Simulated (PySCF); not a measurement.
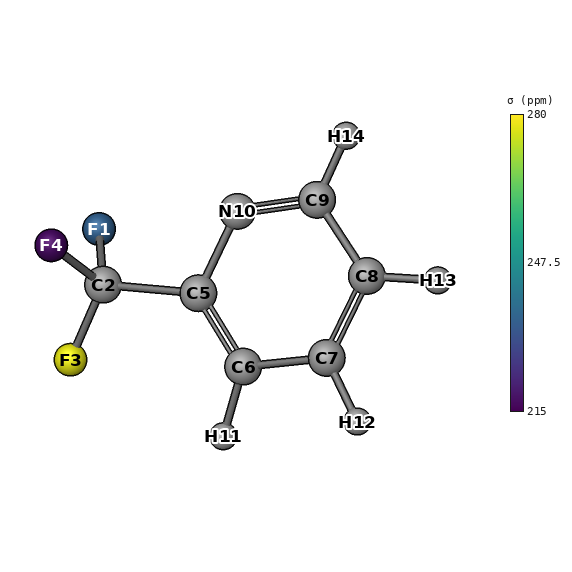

Atoms are coloured by their isotropic NMR shieldings (F only, the others grey). Geometry: a frame of a GFN2-xTB molecular-dynamics simulation, not a minimum. Level of theory: GIAO PBE0/pcSseg-1 NMR shielding, non-relativistic, gas phase (PySCF 2.14.0).

List the isotropic NMR shieldings of the F atoms.

| atom | σ (ppm) |
| --- | --- |
| F1 | 234.9 |
| F3 | 277.2 |
| F4 | 217.1 |

The PBE0/pcSseg-1 NMR shielding run behind this (14 atoms in its input) took 68 s of wall time on one thread (processor not recorded).
